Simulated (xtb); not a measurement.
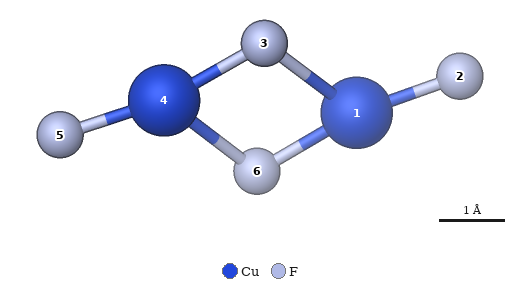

*The input geometry (ball-and-stick view, seen at a tilt; atoms are numbered from 1 in the order of the input). Sticks mark near contacts.*

**Run report: Cu2F4, calculation of the molecule and its ions**

The run: calculation of the molecule and its ions of Cu2F4 (Cu2(F)4), multiplicity 3. Method and program: GFN1-xTB (xtb 6.7.1).

The geometry was optimised with GFN2-xTB.

The input (geom.xyz):
```
6

Cu     1.171311     0.631569    -0.808634
F      1.983808     1.005007    -2.253983
F     -0.673240    -0.370264    -0.909206
Cu    -1.175820    -0.623646     0.808435
F     -1.957142    -1.054260     2.255029
F      0.651073     0.411605     0.908349
```

File .CHRG:
```
0
```

File .UHF:
```
2
```

Hardware: 1 thread of Intel Xeon @ 2.70GHz, 189 GiB of memory available, shared host.

Run as:
```bash
xtb geom.xyz --acc 1 --vipea --gfn 2 --parallel 1 > run.log
```

The program's output:
```
* xtb version 6.7.1
   ID    Z sym.   atoms
    1   29 Cu     1, 4
    2    9 F      2, 3, 5, 6

           -------------------------------------------------
          |                Calculation Setup                |
           -------------------------------------------------

          program call               : xtb geom.xyz --acc 1 --vipea --gfn 2 --parallel 1
          coordinate file            : geom.xyz
          omp threads                :                     1

molecular fragmentation (1/2 indicates fragments):
111112
# atoms in fragment 1/2:     5     1
 fragment masses (1/2) :      184.09       19.00
CMA distance (Bohr)    :   2.483
constraining FC (au)   :  0.0500

           -------------------------------------------------
          |                 G F N 1 - x T B                 |
           -------------------------------------------------

      * Hamiltonian:
        H0-scaling (s, p, d)           1.850000    2.250000    2.000000
        zeta-weighting                 0.000000
      * Dispersion:
        s8                             2.400000
        a1                             0.630000
        a2                             5.000000
        s9                             0.000000
      * Repulsion:
        kExp                           1.500000
        rExp                           1.000000
      * Coulomb:
        alpha                          2.000000
        third order                    atomic
        anisotropic                    false
      * Halogen bond correction:
        rad-scale                      1.300000
        damping                        0.440000

          ...................................................
          :                      SETUP                      :
          :.................................................:
          :  # basis functions                  36          :
          :  # atomic orbitals                  34          :
          :  # shells                           14          :
          :  # electrons                        50          :
          :  # halogen bonds                     0          :
          :  max. iterations                   250          :
          :  Hamiltonian                  GFN1-xTB          :
          :  restarted?                      false          :
          :  GBSA solvation                  false          :
          :  PC potential                    false          :
          :  electronic temp.          300.0000000     K    :
          :  accuracy                    1.0000000          :
          :  -> integral cutoff          0.2500000E+02      :
          :  -> integral neglect         0.1000000E-07      :
          :  -> SCF convergence          0.1000000E-05 Eh   :
          :  -> wf. convergence          0.2000000E-04 e    :
          :  Broyden damping             0.4000000          :
          :  net charge                          0          :
          :  unpaired electrons                  2          :
          ...................................................

 iter      E             dE          RMSdq      gap      omega  full diag
   1    -29.5808901 -0.295809E+02  0.114E+01    5.96       0.0  T
   2    -29.6194207 -0.385306E-01  0.662E+00    6.00       1.0  T
   3    -29.6202795 -0.858866E-03  0.110E+00    6.00       1.0  T
   4    -29.6224728 -0.219325E-02  0.347E-01    5.99       1.0  T
   5    -29.6229786 -0.505796E-03  0.300E-02    5.99       1.4  T
   6    -29.6229794 -0.812884E-06  0.223E-02    5.99       1.8  T
   7    -29.6229809 -0.151789E-05  0.787E-05    5.99     518.5  T
   8    -29.6229809  0.162359E-11  0.584E-05    5.99     699.6  T
   9    -29.6229809 -0.709122E-11  0.308E-06    5.99   13263.5  T

   *** convergence criteria satisfied after 9 iterations ***

         #    Occupation            Energy/Eh            Energy/eV
      -------------------------------------------------------------
         1        2.0000           -0.8120627             -22.0974
       ...           ...                  ...                  ...
        20        2.0000           -0.4282703             -11.6538
        21        2.0000           -0.4214074             -11.4671
        22        2.0000           -0.4206374             -11.4461
        23        2.0000           -0.4193824             -11.4120
        24        1.9987           -0.4153831             -11.3032
        25        1.0008           -0.4022572             -10.9460
        26        1.0006           -0.4020030             -10.9391 (HOMO)
        27                         -0.1817960              -4.9469 (LUMO)
        28                         -0.1672019              -4.5498
        29                         -0.1267583              -3.4493
        30                         -0.0860286              -2.3410
        31                         -0.0003254              -0.0089
       ...                                ...                  ...
        34                          0.9945224              27.0623
      -------------------------------------------------------------
                  HL-Gap            0.2202070 Eh            5.9921 eV
             Fermi-level           -0.3504901 Eh           -9.5373 eV

 transition dipole moment (au) for excitation:          25          26
     X       Y       Z
   2.2179   1.1860  -1.5218  total (au/Debye):    2.940   7.472
 dE (eV)             :    0.007
 oscillator strength :  0.20711E-02

 SCC (total)                   0 d,  0 h,  0 min,  0.011 sec
 SCC setup                      ...        0 min,  0.000 sec (  1.196%)
 Dispersion                     ...        0 min,  0.000 sec (  0.329%)
 classical contributions        ...        0 min,  0.000 sec (  0.107%)
 integral evaluation            ...        0 min,  0.002 sec ( 17.635%)
 iterations                     ...        0 min,  0.003 sec ( 24.847%)
 molecular gradient             ...        0 min,  0.003 sec ( 30.987%)
 printout                       ...        0 min,  0.003 sec ( 24.792%)

         :::::::::::::::::::::::::::::::::::::::::::::::::::::
         ::                     SUMMARY                     ::
         :::::::::::::::::::::::::::::::::::::::::::::::::::::
         :: total energy             -29.616474416428 Eh    ::
         :: gradient norm              0.017392305619 Eh/a0 ::
         :: HOMO-LUMO gap              5.992136693900 eV    ::
         ::.................................................::
         :: SCC energy               -29.622980899643 Eh    ::
         :: -> electrostatic           0.157965762898 Eh    ::
         :: repulsion energy           0.007986747324 Eh    ::
         :: dispersion energy         -0.001480264108 Eh    ::
         :: halogen bond corr.         0.000000000000 Eh    ::
         :: add. restraining           0.000000000000 Eh    ::
         :: total charge              -0.000000000318 e     ::
         :::::::::::::::::::::::::::::::::::::::::::::::::::::

           -------------------------------------------------
          |        vertical delta SCC IP calculation        |
           -------------------------------------------------

 iter      E             dE          RMSdq      gap      omega  full diag
   1    -29.1194858 -0.291195E+02  0.224E+00    0.01       0.0  T
   2    -29.1202563 -0.770530E-03  0.134E+00    0.02       1.0  T
   3    -28.9507347  0.169522E+00  0.508E+00    0.35       1.0  T
   4    -29.1209152 -0.170180E+00  0.261E-01    0.01       1.0  T
   5    -29.1210708 -0.155572E-03  0.560E-02    0.01       1.0  T
   6    -29.1208923  0.178448E-03  0.167E-01    0.02       1.0  T
   7    -29.1210555 -0.163158E-03  0.632E-02    0.01       1.0  T
   8    -29.1210266  0.288925E-04  0.890E-02    0.01       1.0  T
   9    -29.1210809 -0.543156E-04  0.108E-02    0.01       3.8  T
  10    -29.1210816 -0.743547E-06  0.382E-03    0.01      10.7  T
  11    -29.1210817 -0.534461E-07  0.271E-03    0.01      15.0  T
  12    -29.1210818 -0.530685E-07  0.301E-04    0.01     135.6  T
  13    -29.1210818 -0.628106E-09  0.542E-05    0.01     753.3  T
  14    -29.1210818 -0.195932E-10  0.963E-06    0.01    4239.3  T
     SCC iter.                  ...        0 min,  0.004 sec
     gradient                   ...        0 min,  0.003 sec
------------------------------------------------------------------------
empirical IP shift (eV):    4.8455
delta SCC IP (eV):    8.8119
------------------------------------------------------------------------
           -------------------------------------------------
          |        vertical delta SCC EA calculation        |
           -------------------------------------------------

 iter      E             dE          RMSdq      gap      omega  full diag
   1    -29.9231387 -0.299231E+02  0.444E+00    5.82       0.0  T
   2    -29.9271897 -0.405099E-02  0.269E+00    5.96       1.0  T
   3    -29.9273475 -0.157754E-03  0.306E-01    6.16       1.0  T
   4    -29.9203896  0.695786E-02  0.117E+00    6.15       1.0  T
   5    -29.9274486 -0.705897E-02  0.859E-02    6.17       1.0  T
   6    -29.9274788 -0.302658E-04  0.244E-02    6.17       1.7  T
   7    -29.9274789 -0.839055E-07  0.729E-03    6.17       5.6  T
   8    -29.9274792 -0.262761E-06  0.789E-04    6.17      51.8  T
   9    -29.9274792 -0.225302E-08  0.127E-04    6.17     320.3  T
  10    -29.9274792 -0.625633E-10  0.137E-05    6.17    2989.8  T
     SCC iter.                  ...        0 min,  0.002 sec
     gradient                   ...        0 min,  0.003 sec
------------------------------------------------------------------------
empirical EA shift (eV):    4.8455
delta SCC EA (eV):    3.4403
------------------------------------------------------------------------
           -------------------------------------------------
          |                Property Printout                |
           -------------------------------------------------

    * Orbital Energies and Occupations

         #    Occupation            Energy/Eh            Energy/eV
      -------------------------------------------------------------
         1        2.0000           -0.6039036             -16.4331
       ...           ...                  ...                  ...
        14        2.0000           -0.2996537              -8.1540
        15        2.0000           -0.2995748              -8.1518
        16        2.0000           -0.2900537              -7.8928
        17        2.0000           -0.2358623              -6.4181
        18        2.0000           -0.2355685              -6.4101
        19        2.0000           -0.2348318              -6.3901
        20        2.0000           -0.2325791              -6.3288
        21        2.0000           -0.2260554              -6.1513
        22        2.0000           -0.2255499              -6.1375
        23        2.0000           -0.2239396              -6.0937
        24        2.0000           -0.2197187              -5.9789
        25        1.5010           -0.2053668              -5.5883
        26        1.4990           -0.2053591              -5.5881 (HOMO)
        27                          0.0213486               0.5809 (LUMO)
        28                          0.0368652               1.0032
        29                          0.0764143               2.0793
        30                          0.1177732               3.2048
        31                          0.2033216               5.5327
        32                          0.2043459               5.5605
        33                          0.5025356              13.6747
        34                          1.1985778              32.6150
      -------------------------------------------------------------
                  HL-Gap            0.2267076 Eh            6.1690 eV
             Fermi-level           -0.1486841 Eh           -4.0459 eV

  Mulliken/CM5 charges         n(s)   n(p)   n(d)
     1Cu    0.51658  0.69758   0.379  0.613  9.491
     2F    -0.53857 -0.62334   1.819  5.719  0.000
     3F    -0.47780 -0.57403   1.812  5.666  0.000
     4Cu    0.51624  0.69719   0.379  0.613  9.492
     5F    -0.53855 -0.62334   1.819  5.719  0.000
     6F    -0.47790 -0.57407   1.812  5.666  0.000

Wiberg/Mayer (AO) data.
largest (>0.10) Wiberg bond orders for each atom

 ---------------------------------------------------------------------------
     #   Z sym  total        # sym  WBO       # sym  WBO       # sym  WBO
 ---------------------------------------------------------------------------
     1  29 Cu   1.664 --     2 F    0.760     6 F    0.547     3 F    0.317
     2   9 F    0.788 --     1 Cu   0.760
     3   9 F    0.911 --     4 Cu   0.547     1 Cu   0.317
     4  29 Cu   1.663 --     5 F    0.760     3 F    0.547     6 F    0.317
     5   9 F    0.788 --     4 Cu   0.760
     6   9 F    0.911 --     1 Cu   0.547     4 Cu   0.317
 ---------------------------------------------------------------------------

Topologies differ in total number of bonds
Writing topology from bond orders to xtbtopo.mol

 dipole moment from electron density (au)
     X       Y       Z
  -0.0132   0.0251  -0.0014  total (Debye):    0.072

           -------------------------------------------------
          | TOTAL ENERGY              -29.920972714295 Eh   |
          | GRADIENT NORM               0.063281619368 Eh/α |
          | HOMO-LUMO GAP               6.169028721275 eV   |
           -------------------------------------------------

------------------------------------------------------------------------
------------------------------------------------------------------------
 total:
 *  cpu-time:     0 d,  0 h,  0 min,  0.035 sec
 * ratio c/w:     0.990 speedup
 SCF:
 *  cpu-time:     0 d,  0 h,  0 min,  0.028 sec
 * ratio c/w:     0.988 speedup
```

Standard error:
```
normal termination of xtb
```

Summary:

| quantity | value |
| --- | --- |
| outcome | converged |
| electrons treated | 50 |
| total energy | −29.616474 hartree |
| dispersion energy | −0.001480 hartree |
| basis functions | 36 |
| peak memory | 0.072 GiB |

Notes:

Settings noted for this run: method = gfn2-xtb; task = vipea; x = {"accuracy": 1}; geo = {"prev": "A"}. Also noted for this run: no spin polarisation: high-spin states lie too high.
